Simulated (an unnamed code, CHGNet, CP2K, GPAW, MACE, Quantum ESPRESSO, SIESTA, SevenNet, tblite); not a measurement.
## Running the unslipped end of a generalised stacking fault on (110) of a KCl-RbCl solid solution (80 atoms) with Quantum ESPRESSO

How do the settings of Quantum ESPRESSO change the result for the unslipped end of a generalised stacking fault on (110) of a KCl-RbCl solid solution (80 atoms)? A plane-wave run serves as the yardstick.

Main program and level: Quantum ESPRESSO 7.5; the method is named at each step.

### 1. The starting structure

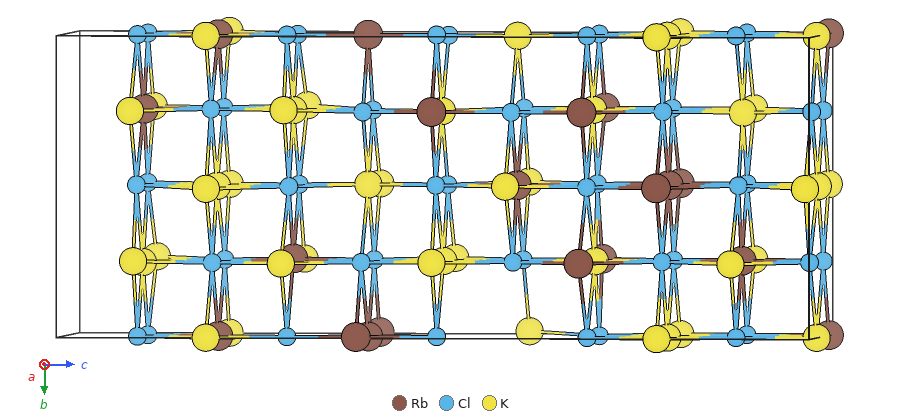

Start, viewed from the side, with the c axis across the page; rubidium brown, chlorine blue, potassium yellow. Some periodic images of atoms are drawn too.

The cell holds 80 atoms: 13 Rb, 40 Cl and 27 K. Its edges and angles: a = 7.339 Å, b = 10.379 Å, c = 26.049 Å, α = 90.0°, β = 90.0°, γ = 90.0°. CsCl-type KCl lattice (a = 3.6697 Å, the value set for the mixture), cell with z along [110], 2 x 2 x 5 periods; the third cell vector is tilted by 0.000 of [001] and lengthened by 0.1 Å, so the stacking has no slip; displaced by a Gaussian of 0.01 Å; 13 of 40 K sites given to Rb at random (lattice constant by Vegard's rule between KCl and RbCl). Then every atom was moved at random, 0.03 Å r.m.s. a Cartesian component. The structure's axis is c.

The yardstick, on the same geometry:

* method: Kohn-Sham DFT, PBE, PAW, plane waves (unnamed code); cutoff 420 eV, Γ point, fermi-dirac smearing of 0.05 eV; PAW set soft_2
* r.m.s. force component: 0.1321 eV/Å
* longest force: 0.5322 eV/Å
* pressure: 5.497 GPa
* gap (highest filled to lowest empty level): 5.507 eV
* SCF cycles: 7
* time: 34 s on 4 threads of Arm Neoverse V1, shared host
* CPU time: 2.2 min

### 2. PBE, sssp-1.3.0-efficiency, 45/360 Ry

Method: Kohn-Sham DFT, PBE, SSSP efficiency 1.3.0 pseudopotentials, plane waves.

Input file pw.in:

```
&control
  calculation = 'scf'
  pseudo_dir = './pseudo'
  outdir = './tmp'
  disk_io = 'none'
  tprnfor = .true.
  tstress = .true.
/
&system
  ibrav = 0
  nat = 80
  ntyp = 3
  ecutwfc = 45
  ecutrho = 360
  nosym = .true.
  occupations = 'smearing'
  smearing = 'fd'
  degauss = 0.003675
/
&electrons
  conv_thr = 4.0e-07
  electron_maxstep = 100
  mixing_beta = 0.2
  mixing_mode = 'local-TF'
  diagonalization = 'david'
/
ATOMIC_SPECIES
Rb 85.468 Rb.upf
Cl 35.450 Cl.upf
K 39.098 K.upf
CELL_PARAMETERS angstrom
7.33940 0.00000 0.00000
0.00000 10.37948 0.00000
0.00000 0.00000 26.04870
ATOMIC_POSITIONS crystal
Rb 0.00891 0.00144 0.99525
Cl 0.25029 0.00235 0.09832
K 0.49689 0.00234 0.99422
Cl 0.75422 0.99896 0.10024
K 0.99751 0.50130 0.99457
Cl 0.24407 0.49724 0.09801
K 0.48678 0.50033 0.99545
Cl 0.75187 0.49703 0.09887
K 0.99884 0.24820 0.09803
Cl 0.25577 0.24764 0.19917
Rb 0.50178 0.24933 0.10085
Cl 0.74989 0.24531 0.19777
K 0.99555 0.99889 0.19860
Cl 0.24929 0.00519 0.29729
Rb 0.50289 0.00145 0.19986
Cl 0.74616 0.99932 0.29859
K 0.00265 0.74623 0.10231
Cl 0.24690 0.75187 0.20035
K 0.50055 0.75703 0.09943
Cl 0.75402 0.75407 0.19954
K 0.99892 0.50560 0.19889
Cl 0.25327 0.50217 0.29930
K 0.49982 0.50413 0.19785
Cl 0.75661 0.50121 0.30148
K 0.99768 0.24435 0.30212
Cl 0.25364 0.25515 0.39737
K 0.50938 0.25197 0.29976
Cl 0.74559 0.25389 0.39940
Rb 0.99541 0.99539 0.39800
Cl 0.25389 0.00687 0.49807
Rb 0.49225 0.00199 0.39857
Cl 0.75003 0.99776 0.49759
K 0.99552 0.75258 0.29833
Cl 0.23855 0.75122 0.39851
Rb 0.50346 0.74355 0.29953
Cl 0.75308 0.75197 0.39739
K 0.00588 0.50267 0.39928
Cl 0.24399 0.50208 0.49646
K 0.50597 0.49787 0.39910
Cl 0.74518 0.49618 0.49619
Rb 0.99406 0.24918 0.49824
Cl 0.25482 0.24756 0.59815
K 0.49778 0.25455 0.49664
Cl 0.74950 0.25355 0.59647
K 0.00661 0.99113 0.59758
Cl 0.25074 0.00183 0.69787
K 0.49420 0.00427 0.59727
Cl 0.75111 0.99972 0.69737
K 0.99476 0.74883 0.49836
Cl 0.25485 0.75021 0.59693
K 0.50106 0.75081 0.49869
Cl 0.75289 0.75006 0.59904
K 0.99473 0.49591 0.59630
Cl 0.24807 0.49776 0.69521
Rb 0.50280 0.49942 0.59634
Cl 0.75693 0.50166 0.69697
[... 20 atom lines left out ...]
K 0.99608 0.75138 0.89555
Cl 0.25071 0.75200 0.99531
Rb 0.50573 0.74768 0.89505
Cl 0.75102 0.74888 0.99293
K_POINTS gamma
```

Run with:

```
$ OMP_NUM_THREADS=1 mpirun -np 4 pw.x -in pw.in > output.txt
```

The program printed:

```text
Program PWSCF
     gamma-point specific algorithms are used
     one sub-group per band group will be used
     scalapack distributed-memory algorithm (size of sub-group:  2*  2 procs)
     Parallelization info
     sticks:   dense  smooth     PW     G-vecs:    dense   smooth      PW
     Min        1947     973    241               386160   136575   17069
     Max        1950     976    246               386174   136584   17072
     Sum        7793    3901    973              1544661   546327   68281
     bravais-lattice index     =            0
     lattice parameter (alat)  =      13.8695  a.u.
     unit-cell volume          =   13391.1788 (a.u.)^3
     number of atoms/cell      =           80
     number of atomic types    =            3
     number of electrons       =       640.00
     number of Kohn-Sham states=          384
     kinetic-energy cutoff     =      45.0000  Ry
     charge density cutoff     =     360.0000  Ry
     scf convergence threshold =      4.0E-07
     mixing beta               =       0.2000
     number of iterations used =            8  local-TF  mixing
     Exchange-correlation= SLA  PW   PBX  PBC
                           (   1   4   3   4   0   0   0)
     crystal axes: (cart. coord. in units of alat)
               a(1) = (   1.000000   0.000000   0.000000 )
               a(2) = (   0.000000   1.414214   0.000000 )
               a(3) = (   0.000000   0.000000   3.549159 )
     reciprocal axes: (cart. coord. in units 2 pi/alat)
               b(1) = (  1.000000  0.000000  0.000000 )
               b(2) = (  0.000000  0.707107  0.000000 )
               b(3) = (  0.000000  0.000000  0.281757 )
     PseudoPot. # 1 for Rb:
     Pseudo is Norm-conserving, Zval =  9.0
     PseudoPot. # 2 for Cl:
     Pseudo is Ultrasoft + core correction, Zval =  7.0
     PseudoPot. # 3 for K :
     Pseudo is Projector augmented-wave + core cor, Zval =  9.0
     atomic species   valence    mass     pseudopotential
     Rb                9.00    85.46800     Rb( 1.00)
     Cl                7.00    35.45000     Cl( 1.00)
     K                 9.00    39.09800     K ( 1.00)
     No symmetry found
   Cartesian axes
     number of k points=     1  Fermi-Dirac smearing, width (Ry)=  0.0037
                       cart. coord. in units 2pi/alat
        k(    1) = (   0.0000000   0.0000000   0.0000000), wk =   2.0000000
     Dense  grid:   772331 G-vectors     FFT dimensions: (  90, 120, 300)
     Smooth grid:   273164 G-vectors     FFT dimensions: (  60,  90, 216)
     Check: negative core charge=   -0.000001
     Initial potential from superposition of free atoms
     starting charge     639.1693, renormalised to     640.0000
     negative rho (up, down):  5.924E-01 0.000E+00
     Starting wfcs are  441 randomized atomic wfcs
     Self-consistent Calculation
     iteration #  1     ecut=    45.00 Ry     beta= 0.20
     Threshold (ethr) on eigenvalues was too large:
     Diagonalizing with lowered threshold
     negative rho (up, down):  6.084E-01 0.000E+00
     total energy              =   -5030.07405218 Ry
     estimated scf accuracy    <       2.71191995 Ry
     iteration #  2     ecut=    45.00 Ry     beta= 0.20
     negative rho (up, down):  6.763E-01 0.000E+00
     total energy              =   -5029.10924016 Ry
     estimated scf accuracy    <       2.01810561 Ry
     iteration #  3     ecut=    45.00 Ry     beta= 0.20
     negative rho (up, down):  6.021E-01 0.000E+00
     total energy              =   -5029.39032029 Ry
     estimated scf accuracy    <       0.14409943 Ry
     iteration #  4     ecut=    45.00 Ry     beta= 0.20
     negative rho (up, down):  5.244E-01 0.000E+00
     total energy              =   -5029.39419307 Ry
     estimated scf accuracy    <       0.09006231 Ry
     iteration #  5     ecut=    45.00 Ry     beta= 0.20
     negative rho (up, down):  5.417E-01 0.000E+00
     total energy              =   -5029.40953431 Ry
     estimated scf accuracy    <       0.00533191 Ry
     iteration #  6     ecut=    45.00 Ry     beta= 0.20
[...]
total energy              =   -5029.41038027 Ry
     estimated scf accuracy    <       0.00216431 Ry
[...]
total energy              =   -5029.41026068 Ry
[...]
iteration # 26     ecut=    45.00 Ry     beta= 0.20
[...]
total energy              =   -5029.41026072 Ry
     estimated scf accuracy    <       0.00000184 Ry
     iteration # 27     ecut=    45.00 Ry     beta= 0.20
[...]
total energy              =   -5029.41026001 Ry
     estimated scf accuracy    <       0.00000095 Ry
     iteration # 28     ecut=    45.00 Ry     beta= 0.20
     negative rho (up, down):  5.788E-01 0.000E+00
     End of self-consistent calculation
          k = 0.0000 0.0000 0.0000 ( 34141 PWs)   bands (ev):
   -24.2703 -24.2494 -24.2341 -24.2055 -24.1928 -24.1845 -24.1677 -24.1557
   -24.1420 -24.1342 -24.1257 -24.1184 -24.1166 -24.1122 -24.0999 -24.0961
   -24.0877 -24.0871 -24.0798 -24.0651 -24.0621 -24.0595 -24.0456 -24.0364
   -24.0305 -24.0041 -23.9998 -20.5740 -20.5596 -20.5162 -20.4896 -20.4733
   -20.4645 -20.4480 -20.4475 -20.4147 -20.4121 -20.3981 -20.3930 -20.3662
    -9.3133  -9.3064  -9.2908  -9.2721  -9.2502  -9.2096  -9.1988  -9.1907
[...]
11.3324  11.4529  11.4634  11.4919  11.5038  11.5155  11.5247  11.5450
    11.5513  11.5734  11.5838  11.5952  11.6273  11.6361  11.6831  11.6934
    11.7380  11.7491  11.7748  11.8454  11.8616  11.8786  11.8887  11.9003
     the Fermi energy is     7.7540 ev
!    total energy              =   -5029.41025953 Ry
     estimated scf accuracy    <       0.00000035 Ry
     smearing contrib. (-TS)   =      -0.00000000 Ry
     internal energy E=F+TS    =   -5029.41025953 Ry
     The total energy is F=E-TS. E is the sum of the following terms:
     one-electron contribution =    -629.40699178 Ry
     hartree contribution      =     585.47617416 Ry
     xc contribution           =    -785.72218977 Ry
     ewald contribution        =   -2703.42593367 Ry
     one-center paw contrib.   =   -1496.33131848 Ry
     convergence has been achieved in  28 iterations
     negative rho (up, down):  5.788E-01 0.000E+00
     Forces acting on atoms (cartesian axes, Ry/au):
     atom    1 type  1   force =    -0.00789337   -0.00185813    0.00428511
     atom    2 type  2   force =    -0.00281471   -0.00749183   -0.00280795
     atom    3 type  3   force =     0.00464886   -0.00070351    0.00340921
     atom    4 type  2   force =     0.00274724   -0.00693343   -0.00935444
     atom    5 type  3   force =    -0.00172981   -0.00008929    0.00562970
     atom    6 type  2   force =     0.00116800    0.00846337   -0.00032769
[...]
atom   78 type  2   force =     0.00083344   -0.00705834    0.00868030
     atom   79 type  1   force =    -0.00649014    0.00074126    0.00208194
     atom   80 type  2   force =    -0.00012441   -0.00227365    0.01571879
     Total force =     0.080079     Total SCF correction =     0.000996
     Computing stress (Cartesian axis) and pressure
     negative rho (up, down):  5.788E-01 0.000E+00
          total   stress  (Ry/bohr**3)                   (kbar)     P=       53.86
   0.00047690   0.00000025   0.00000154           70.15        0.04        0.23
   0.00000025   0.00032389  -0.00000047            0.04       47.65       -0.07
   0.00000154  -0.00000047   0.00029758            0.23       -0.07       43.78
     Message from routine punch:
     Nothing written, as per user request (disk_io='none')
```

Banners, paths, timers and routine set-up lines are dropped from the logs unmarked, and long logs keep their key lines alone; longer cuts are marked.

Against the reference:

* r.m.s. force component: 0.1329 eV/Å
* r.m.s. difference of force components: 1.193 meV/Å
* longest difference of force vectors: 4.299 meV/Å
* force difference over r.m.s. force: 0.9026 %
* slope of forces against the reference's: 1.006
* correlation of force components: 1
* gap (highest filled to lowest empty level): 5.506 eV
* gap difference: -0.0012 eV
* pressure: 5.386 GPa
* pressure difference: -0.1114 GPa

Length of the force difference by element (eV/Å):

```tsv
element	atoms	mean	most
Cl	40	0.0026	0.0043
K	27	0.0011	0.0021
Rb	13	0.0011	0.0023
```

Levels nearest the highest filled one (eV from it): -0.19, -0.17, -0.16, -0.15, -0.14, -0.11, -0.11, -0.08, -0.08, -0.07, -0.06, 0.00, 5.51, 5.98, 6.08, 6.16, 6.17, 6.19, 6.25, 6.29, 6.33, 6.34, 6.43, 6.50.

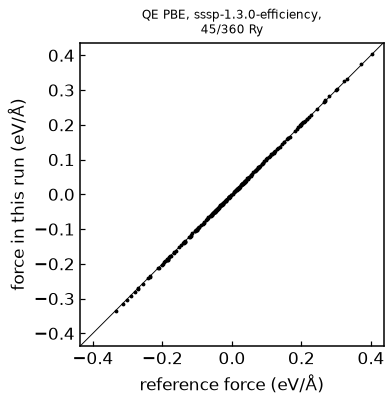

Force components against those of the reference; the line marks equality.

A closer look about Cl22, picked at random: 9 atoms, nearest first, numbered in the order of the input, with positions taken from that point.

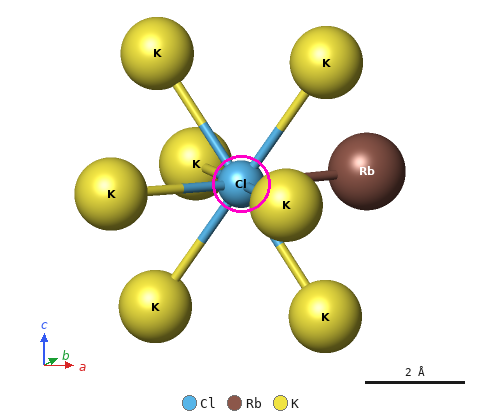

The atoms of the table, within 3.3 Å (arrows a, b, c point along x, y, z); some may hide others; the central atom is ringed.

```tsv
atom	x	y	z	distance (Å)	bonds	Fx	Fy	Fz (eV/Å)
Cl22	0.00	0.00	0.00	0.00	8	-0.124	-0.187	-0.090
Rb35	1.84	2.51	0.01	3.11	8	-0.141	0.188	0.007
K37	-1.82	0.01	2.60	3.17	8	-0.045	-0.037	-0.096
K39	1.85	-0.04	2.60	3.19	8	-0.106	0.115	-0.049
K23	1.81	0.02	-2.64	3.20	8	-0.008	-0.104	0.027
K27	1.88	-2.60	0.01	3.21	8	-0.138	0.045	-0.112
K21	-1.87	0.04	-2.62	3.21	8	0.033	-0.234	0.066
K33	-1.89	2.60	-0.03	3.21	8	0.122	-0.029	0.014
K25	-1.88	-2.68	0.07	3.27	8	0.087	0.150	-0.196
```

Forces lie 0.90 % from the reference's.

### 3. PBE, gbrv-1.5, 40/200 Ry

Method: Kohn-Sham DFT, PBE, GBRV 1.5 ultrasoft pseudopotentials, plane waves.

The pseudopotential files are exchanged too: ./pseudo now holds the set gbrv-pbe-1.5.

Changes to pw.in since step 2:

```diff
@@ -12,4 +12,4 @@
   ntyp = 3
-  ecutwfc = 45
-  ecutrho = 360
+  ecutwfc = 40
+  ecutrho = 200
   nosym = .true.
```

The program printed:

```text
[banner, memory and clock lines left out]
Program PWSCF
     gamma-point specific algorithms are used
     one sub-group per band group will be used
     bravais-lattice index     =            0
[... lines left out ...]
     total energy              =   -3573.15246511 Ry
[... lines left out ...]
     total energy              =   -3571.04560186 Ry
[... lines left out ...]
     total energy              =   -3571.76313773 Ry
[... lines left out ...]
     c_bands:  3 eigenvalues not converged
[... lines left out ...]
     total energy              =   -3571.83733750 Ry
[... lines left out ...]
     total energy              =   -3571.83733766 Ry
[... lines left out ...]
     the Fermi energy is     7.7919 ev
!    total energy              =   -3571.83733759 Ry
[... lines left out ...]
     internal energy E=F+TS    =   -3571.83733759 Ry
     The total energy is F=E-TS. E is the sum of the following terms:
     one-electron contribution =    -649.08817050 Ry
     hartree contribution      =     580.01512053 Ry
     xc contribution           =    -799.33835394 Ry
     ewald contribution        =   -2703.42593367 Ry
     convergence has been achieved in  29 iterations
     negative rho (up, down):  1.524E+00 0.000E+00
     Forces acting on atoms (cartesian axes, Ry/au):
     atom    1 type  1   force =    -0.00785493   -0.00185693    0.00429627
     atom    2 type  2   force =    -0.00275425   -0.00741744   -0.00284015
     atom    3 type  3   force =     0.00466231   -0.00070004    0.00353039
[...]
atom   79 type  1   force =    -0.00644910    0.00073514    0.00211272
     atom   80 type  2   force =    -0.00013816   -0.00221101    0.01564205
     Total force =     0.079502     Total SCF correction =     0.001352
     Computing stress (Cartesian axis) and pressure
     negative rho (up, down):  1.524E+00 0.000E+00
          total   stress  (Ry/bohr**3)                   (kbar)     P=       49.31
   0.00044551   0.00000025   0.00000153           65.54        0.04        0.22
   0.00000025   0.00029325  -0.00000047            0.04       43.14       -0.07
   0.00000153  -0.00000047   0.00026687            0.22       -0.07       39.26
     Message from routine punch:
     Nothing written, as per user request (disk_io='none')
```

Numbers from this run, and their distance from the reference:

- r.m.s. force component: 0.132 eV/Å
- r.m.s. difference of force components: 1.137 meV/Å
- longest difference of force vectors: 4.825 meV/Å
- force difference over r.m.s. force: 0.861 %
- slope of forces against the reference's: 0.9987
- correlation of force components: 1
- gap (highest filled to lowest empty level): 5.506 eV
- gap difference: -0.0014 eV
- pressure: 4.931 GPa
- pressure difference: -0.5661 GPa

Against the first run (0.90 %), the force difference from the reference is 0.86 %.

### 4. All runs compared

Differences are against the plane-wave reference, forces as r.m.s. over components; share is that over the reference's r.m.s. force, slope the least-squares factor from reference forces to these. Total energies of different programs have different zeros and aren't compared.

```tsv
run	Δ force, r.m.s. (meV/Å)	share (%)	slope	Δ pressure (GPa)	Δ gap (eV)	cores	CPU time	memory (GiB)
reference	-	-	-	-	-	4	2.2 min	2.4
QE PBE, sssp-1.3.0-efficiency, 45/360 Ry	1.19	0.903	1.006	-0.111	-0.0012	4	-	-
QE PBE, gbrv-1.5, 40/200 Ry	1.14	0.861	0.999	-0.566	-0.0014	4	-	-
```

CPU time is summed over cores on a shared host, where runs went side by side, so it is rough.

### 5. What came out

```yaml
nearest_in_forces: QE PBE, gbrv-1.5, 40/200 Ry, 0.86 %
```

**Reading.** PBE on plane waves or a grid with other potentials, cutoffs or grids differs from the reference by 0.86 % (QE PBE, gbrv-1.5, 40/200 Ry) to 0.90 % (QE PBE, sssp-1.3.0-efficiency, 45/360 Ry) of the r.m.s. force; this holds the reference's own error, so differences of a few per cent don't tell which side is nearer the exact PBE result (QE's 45 Ry are 612 eV, against the reference's 420 eV). PBE gaps agree with the reference's 5.51 eV within 0.002 eV. These are spacings on the run's k-points, which needn't hold the band edges. The host structure and its lattice constant were typed by rule, without a check against the phase diagram. The reference's pressure of 5.5 GPa says that the cell would expand at this level of theory. The electronic-structure runs sample only Γ, in a cell whose shortest periodic width is 7 Å.

[Also dropped from logs without a mark: logging warnings of Python, and SIESTA's first energy breakdown and zero terms.]

[Logs are printed without paths, hosts, clocks, repeated set-up lines and the standing remarks that a program may print on its own settings, such as how far it seeks lower states.]

[Hosts, paths, dates, database ids (printed as entryN), source tags and the programs' standing remarks are cut or masked in the printed files.]
